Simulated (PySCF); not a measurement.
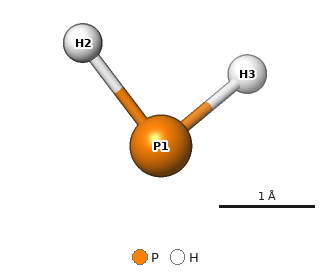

**Figure 1.** The structure as given in the input (ball-and-stick view, seen at an oblique angle; atoms are numbered from 1 in the order of the input). Bond lengths as drawn: H–P 1.37 to 1.42 Å.

Geometry relaxation, with input and output: PH₂ (charge +1)

- system: PH₂, charge +1
- method: HF/6-31G*, RHF (PySCF 2.14.0)

The atoms were displaced at random from an optimised geometry. The geometry is that of the parent species in another charge or spin state. Figures and captions count atoms from 1; the log counts them from 0 in places.

Input (input.py):
```python
import numpy
from pyscf import gto, symm
from pyscf.hessian import thermo
from pyscf.geomopt.geometric_solver import kernel as optimise

mol = gto.M(
    atom='''
P        0.531108      -0.280636       0.251104
H        0.111704       1.022842       0.178174
H       -0.627316      -0.741914      -0.430357
''',
    charge=1,
    max_memory=1860,
    spin=0,
    basis='6-31g*',
    verbose=3,
)

hf = mol.RHF()
hf.conv_tol = 1e-10
hf = hf.newton()
converged, mol_eq = optimise(hf, maxsteps=80)
print('converged:', converged)
print(mol_eq.tostring())

hf.reset(mol_eq)
mol = mol_eq
hf.kernel()
e_tot = hf.e_tot
print(f'total energy: {e_tot:.8f} hartree')
hess = hf.Hessian().kernel()
modes = thermo.harmonic_analysis(mol, hess)
print('frequencies (1/cm)', numpy.round(modes['freq_wavenumber'], 1))
symm.geom.TOLERANCE = 1e-3  # for the symmetry number
th = thermo.thermo(hf, modes['freq_au'], 298.15, 101325)
thermo.dump_thermo(mol, th)
```

Machine: 1 thread of Arm Neoverse V1, 24 GiB of memory available, shared host.

Command:
```bash
OMP_NUM_THREADS=1 python input.py
```

What the program printed:
```
#|     Arguments passed to driver run_optimizer():      |#
customengine              <pyscf.geomopt.geometric_solver.PySCFEngine object>
maxiter                   80
----------------------------------------------------------
Custom engine selected.
Bonds will be generated from interatomic distances less than 1.20 times sum of covalent radii
9 internal coordinates being used (instead of 9 Cartesians)
Internal coordinate system (atoms numbered from 1):
Distance 1-2
Distance 1-3
Angle 2-1-3
Translation-X 1-3
Translation-Y 1-3
Translation-Z 1-3
Rotation-A 1-3
Rotation-B 1-3
Rotation-C 1-3
<class 'geometric.internal.Distance'> : 2
<class 'geometric.internal.Angle'> : 1
<class 'geometric.internal.TranslationX'> : 1
<class 'geometric.internal.TranslationY'> : 1
<class 'geometric.internal.TranslationZ'> : 1
<class 'geometric.internal.RotationA'> : 1
<class 'geometric.internal.RotationB'> : 1
<class 'geometric.internal.RotationC'> : 1
> ===== Optimization Info: ====
> Job type: Energy minimization
> Maximum number of optimization cycles: 80
> Initial / maximum trust radius (Angstrom): 0.100 / 0.300
> Convergence Criteria:
> Will converge when all 5 criteria are reached:
>  |Delta-E| < 1.00e-06
>  RMS-Grad  < 3.00e-04
>  Max-Grad  < 4.50e-04
>  RMS-Disp  < 1.20e-03
>  Max-Disp  < 1.80e-03
> === End Optimization Info ===

Geometry optimization cycle 1
Cartesian coordinates (Angstrom)
 Atom        New coordinates             dX        dY        dZ
   P   0.531108  -0.280636   0.251104    0.000000  0.000000  0.000000
   H   0.111704   1.022842   0.178174    0.000000  0.000000  0.000000
   H  -0.627316  -0.741914  -0.430357    0.000000  0.000000  0.000000

WARN: Mole.unit (angstrom) is changed to Bohr

converged SCF energy = -341.504459649845
--------------- SecondOrderRHF_Scanner gradients ---------------
         x                y                z
0 P     0.0073279114     0.0157577361     0.0058282477
1 H     0.0018300758    -0.0157563253    -0.0008717375
2 H    -0.0091579872    -0.0000014108    -0.0049565102
----------------------------------------------
cycle 1: E = -341.50445965  dE = -341.504  norm(grad) = 0.0263966
Step    0 : Gradient = 1.524e-02/1.833e-02 (rms/max) Energy = -341.5044596498
Hessian Eigenvalues: 5.00000e-02 5.00000e-02 5.00000e-02 ... 1.60000e-01 2.08754e-01 2.40732e-01

Geometry optimization cycle 2
Cartesian coordinates (Angstrom)
 Atom        New coordinates             dX        dY        dZ
   P   0.509714  -0.291353   0.238259   -0.021394 -0.010717 -0.012845
   H   0.125642   1.059568   0.190058    0.013938  0.036726  0.011884
   H  -0.619860  -0.767923  -0.429396    0.007456 -0.026009  0.000961
converged SCF energy = -341.505218700935
--------------- SecondOrderRHF_Scanner gradients ---------------
         x                y                z
0 P    -0.0019726374    -0.0025873456    -0.0013733891
1 H     0.0001653972     0.0030647359     0.0004517237
2 H     0.0018072401    -0.0004773903     0.0009216654
----------------------------------------------
cycle 2: E = -341.505218701  dE = -0.000759051  norm(grad) = 0.00514192
Step    1 : Displace = 3.243e-02/4.104e-02 (rms/max) Trust = 1.000e-01 (=) Grad = 2.969e-03/3.532e-03 (rms/max) E (change) = -341.5052187009 (-7.591e-04) Quality = 0.766
Hessian Eigenvalues: 5.00000e-02 5.00000e-02 5.00000e-02 ... 1.71522e-01 2.13946e-01 2.67802e-01

Geometry optimization cycle 3
Cartesian coordinates (Angstrom)
 Atom        New coordinates             dX        dY        dZ
   P   0.514769  -0.290893   0.241049    0.005055  0.000459  0.002790
   H   0.121371   1.051803   0.186828   -0.004271 -0.007765 -0.003229
   H  -0.620644  -0.760618  -0.428957   -0.000784  0.007306  0.000439
converged SCF energy = -341.505261678126
--------------- SecondOrderRHF_Scanner gradients ---------------
         x                y                z
0 P     0.0001331502    -0.0003360448     0.0000323455
1 H    -0.0001404927     0.0002553885    -0.0000458518
2 H     0.0000073425     0.0000806564     0.0000135063
----------------------------------------------
cycle 3: E = -341.505261678  dE = -4.29772e-05  norm(grad) = 0.000474876
Step    2 : Displace = 7.674e-03/9.409e-03 (rms/max) Trust = 1.414e-01 (+) Grad = 2.742e-04/3.629e-04 (rms/max) E (change) = -341.5052616781 (-4.298e-05) Quality = 1.003
Hessian Eigenvalues: 5.00000e-02 5.00000e-02 5.00000e-02 ... 1.81920e-01 2.17308e-01 2.48292e-01

Geometry optimization cycle 4
Cartesian coordinates (Angstrom)
 Atom        New coordinates             dX        dY        dZ
   P   0.514464  -0.290421   0.240940   -0.000306  0.000472 -0.000110
   H   0.121758   1.051795   0.187037    0.000387 -0.000008  0.000209
   H  -0.620726  -0.761082  -0.429056   -0.000082 -0.000464 -0.000099
converged SCF energy = -341.505261919753
--------------- SecondOrderRHF_Scanner gradients ---------------
         x                y                z
0 P    -0.0000018610     0.0000585605     0.0000059139
1 H     0.0000229260    -0.0000346329     0.0000083145
2 H    -0.0000210650    -0.0000239276    -0.0000142284
----------------------------------------------
cycle 4: E = -341.50526192  dE = -2.41626e-07  norm(grad) = 8.05026e-05
```

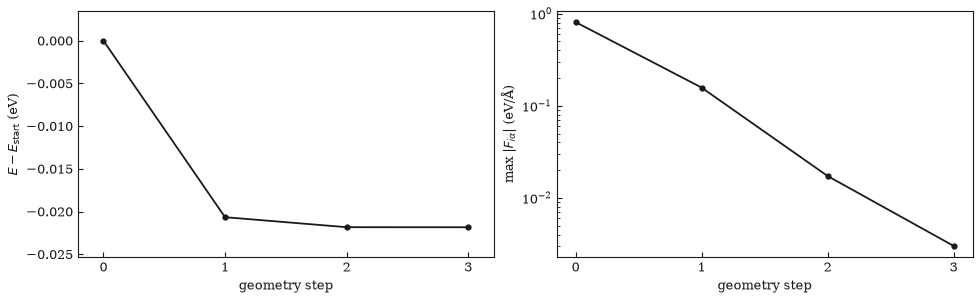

**Figure 2.** Progress of the relaxation, step by step (steps are counted from 0).

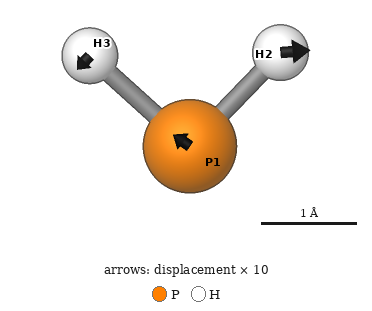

**Figure 3.** The starting structure with the displacements as black arrows, magnified 10 times (ball-and-stick view, seen on its broad side). The two geometries are laid on each other by the best rigid fit. H2 moves most after the best rigid fit: 0.032 Å. By element the largest moves are H 0.032 Å, P 0.022 Å. Among the contacts that change: P1–H2 1.371 → 1.400 Å, P1–H3 1.421 → 1.400 Å. Among the angles that change: H2–P1–H3 91.9° → 94.4°. The energy falls by 0.022 eV in 3 geometry steps. Largest force component: 0.81 eV/Å at the start, 0.003 eV/Å at the end. (Atoms are counted from 1 in the order of the input.)

```
Step    3 : Displace = 5.014e-04/5.768e-04 (rms/max) Trust = 2.000e-01 (+) Grad = 4.648e-05/5.889e-05 (rms/max) E (change) = -341.5052619198 (-2.416e-07) Quality = 0.829
Hessian Eigenvalues: 5.00000e-02 5.00000e-02 5.00000e-02 ... 1.81920e-01 2.17308e-01 2.48292e-01
Converged! =D

converged: True
P           0.51446359       -0.29042104        0.24093951
H           0.12175800        1.05179523        0.18703715
H          -0.62072559       -0.76108219       -0.42905566
converged SCF energy = -341.505261919749
total energy: -341.50526192 hartree
frequencies (1/cm) [1274.5 2667.1 2681.2]
temperature 298.1500 [K]
pressure 101325.00 [Pa]
Rotational constants [GHz] 295.18313 237.76299 131.68990
Symmetry number 1
Zero-point energy (ZPE) 0.01509 [Eh]   39613.338 [J/mol]
                           tot       elec      trans        rot        vib
Entropy [J/mol/K]       211.960      0.000    152.349     59.483      0.128
Cv [J/mol/K]             25.624      0.000     12.472     12.472      0.681
Cp [J/mol/K]             33.938      0.000     20.786     12.472      0.681
Internal energy [J/mol]                      3718.434   3718.434  39646.084
Internal energy [Eh]   -341.48733  -341.50526
Enthalpy [J/mol]                             6197.391   3718.434  39646.084
Enthalpy [Eh]          -341.48638
Gibbs free energy [J/mol]                  -39225.556 -14016.433  39608.033
Gibbs free energy [Eh] -341.51045
```

Trajectory as extended XYZ (Å, eV, eV/Å), 4 frames, from step=0 to step=3:
```
3
Properties=species:S:1:pos:R:3:forces:R:3 step=0 energy=-9292.80976
P     0.5311   -0.2806    0.2511   -0.3768  -0.8103  -0.2997
H     0.1117    1.0228    0.1782   -0.0941   0.8102   0.0448
H    -0.6273   -0.7419   -0.4304    0.4709   0.0001   0.2549
3
Properties=species:S:1:pos:R:3:forces:R:3 step=1 energy=-9292.83041
P     0.5097   -0.2914    0.2383    0.1014   0.1330   0.0706
H     0.1256    1.0596    0.1901   -0.0085  -0.1576  -0.0232
H    -0.6199   -0.7679   -0.4294   -0.0929   0.0245  -0.0474
3
Properties=species:S:1:pos:R:3:forces:R:3 step=2 energy=-9292.83158
P     0.5148   -0.2909    0.2410   -0.0068   0.0173  -0.0017
H     0.1214    1.0518    0.1868    0.0072  -0.0131   0.0024
H    -0.6206   -0.7606   -0.4290   -0.0004  -0.0041  -0.0007
3
Properties=species:S:1:pos:R:3:forces:R:3 step=3 energy=-9292.83159
P     0.5145   -0.2904    0.2409    0.0001  -0.0030  -0.0003
H     0.1218    1.0518    0.1870   -0.0012   0.0018  -0.0004
H    -0.6207   -0.7611   -0.4291    0.0011   0.0012   0.0007
```

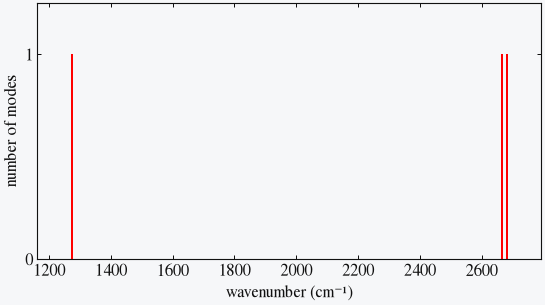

**Figure 4.** Harmonic vibrational wavenumbers from the force constants; neighbouring modes closer than 6 cm⁻¹ are counted in one stick. 3 modes from 1274 to 2681 cm⁻¹, none imaginary.

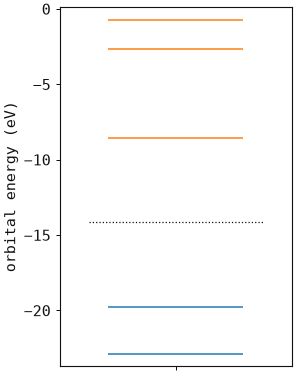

**Figure 5.** Orbital energies near the frontier; the dotted line parts filled from empty levels, and levels within 0.02 eV of each other stand side by side. Highest filled −19.77 eV, lowest empty −8.55 eV, 11.22 eV apart.

Key numbers:

```json
{"quantity": "outcome", "value": "converged"}
{"quantity": "total energy", "value": "−341.505262 hartree"}
{"quantity": "basis functions", "value": "22"}
{"quantity": "HOMO", "value": "−19.77 eV"}
{"quantity": "LUMO", "value": "−8.55 eV"}
{"quantity": "zero-point energy", "value": "0.015088 hartree"}
{"quantity": "wavenumbers, lowest and highest", "value": "1274 and 2681 cm⁻¹"}
{"quantity": "wall time", "value": "2.6 s"}
{"quantity": "peak memory", "value": "0.13 GiB"}
```

Notes:

The record of the run, not the program, notes: dipole of an ion depends on the origin; symmetry number missed.
